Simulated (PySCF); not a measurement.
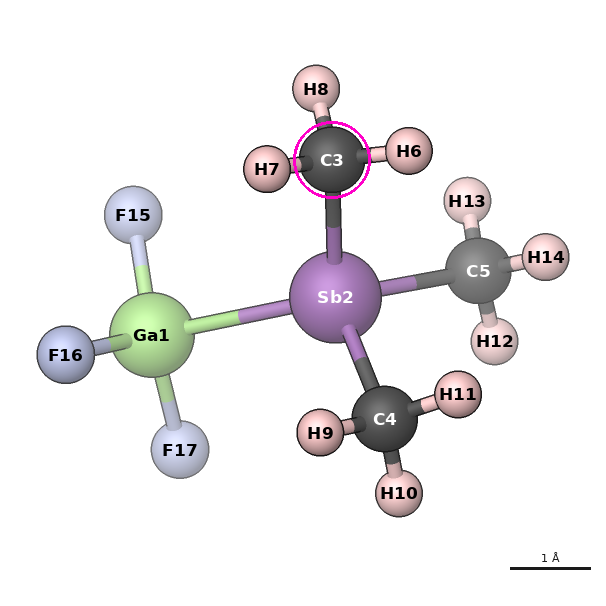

Orthographic view. Atoms fade into the background with distance from the viewer. The computed structure is the end point of a PBE0-D3(BJ)/def2-SVP optimisation. No frequency run is at hand to confirm it as a minimum.

> Which atoms are bonded to the circled atom?

The circled atom is C3; it is bonded to Sb2, H6, H7, H8.

> Of C5 and H14, which is nearer the viewer?

H14; the bond to C5 points away from the viewer, so it looks shorter than its 1.10 Å.

> What is the shortest path along bonds from the circled atom to H12?

C3–Sb2–C5–H12, 3 bonds; through space the two are 4.28 Å apart.

The PBE0-D3(BJ)/def2-SVP geometry optimisation behind this (17 atoms in its input) took 3.4 min on one thread of Arm Neoverse V2, with a peak memory of 0.86 GiB. The host was shared with other jobs, which can slow a run.
